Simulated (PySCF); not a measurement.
**C4H8O3Si: density, localisation and related maps**

```xyz
16

C     3.3203    0.4606   -0.0465
O     2.0478    0.0820    0.4758
C     1.0271    0.0442   -0.3821
O     1.1301    0.3132   -1.5532
Si   -0.5662   -0.5405    0.5195
C    -2.0268    0.2540   -0.4327
C    -3.2863   -0.3459    0.0607
O    -3.9645    0.0894    0.9517
H     4.0192    0.4137    0.7840
H     3.6173   -0.2254   -0.8418
H     3.2717    1.4721   -0.4538
H    -0.5011   -0.1112    1.9129
H    -0.6173   -2.0024    0.4097
H    -1.8959    0.0724   -1.4984
H    -2.0258    1.3280   -0.2436
H    -3.5573   -1.2952   -0.4433
```

Geometry: GFN2-xTB.

These are results of PBE0/pcSseg-1, SCF density, gas phase, non-relativistic (PySCF 2.14.0), not measurements.

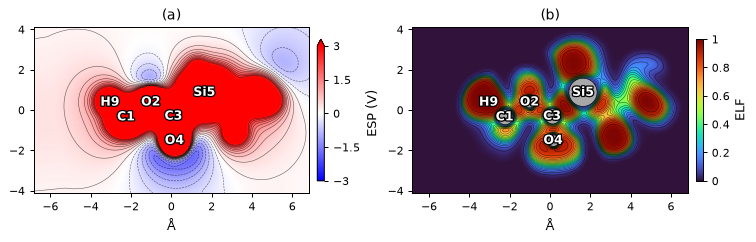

Figure 1. (a) molecular electrostatic potential; (b) ELF on the plane of atoms O2, C3 and O4. Grey discs cover the atomic cores in the ELF map.

**What does the map show?**

- The section cuts through C, O, Si and H sites.
- C–O (1.21 Å): the ELF peaks at about 0.85 between the atoms: a short, multiple covalent bond.
- C–Si (1.92 Å): the ELF peaks at about 1 between the atoms: a shared electron pair.
- C–H (1.09 Å): the ELF climbs to about 1 towards the hydrogen, as it does in any bond to H (an ordinary covalent bond to hydrogen).
- C–O (1.33 Å): the ELF peaks at about 0.85 between the atoms (a shared but strongly polarised pair).
- The ELF also peaks beside O4 and O2, away from the bonds: lone-pair regions.
- In this plane, outside the dense part of the molecule, the potential is most negative (−1.7 V) near O4.

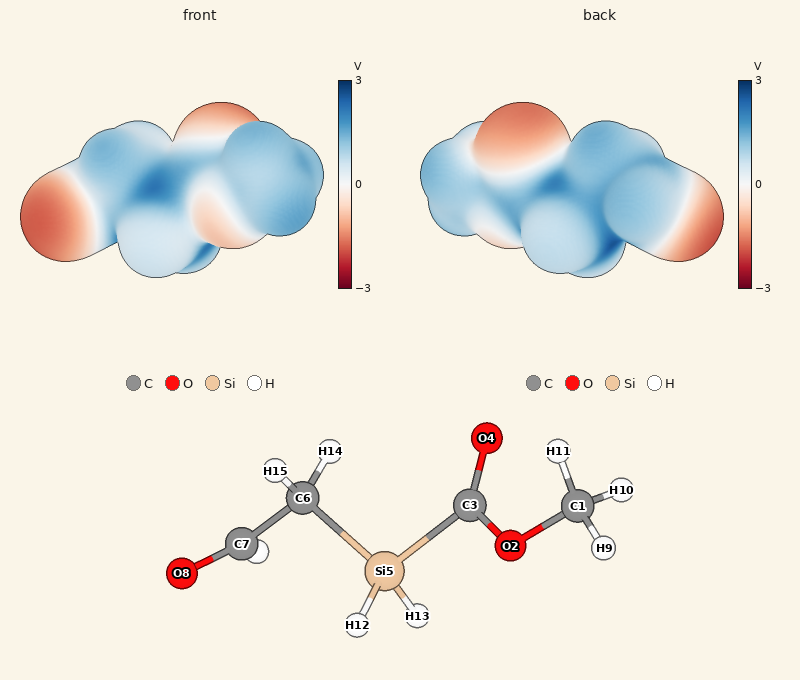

Figure 2. The electrostatic potential painted on the density surface at 0.004 e/bohr³, seen from the front and from behind; red is negative and blue positive. The bare structure is drawn below in the same view.

**Where is the surface potential most negative and most positive?**

The most negative region (about −1.8 V) lies over O8, the most positive (about +2.3 V) over Si5. O8 is a likely acceptor of a hydrogen bond.

**What dipole moment does the calculation give?**

Its dipole moment is 3.10 D.

Timing: the PBE0/pcSseg-1 NMR shielding run behind this (16 atoms in its input) took 34 s (wall time) on one thread of Arm Neoverse V1, with a peak memory of 0.83 GiB. The host was shared with other jobs.
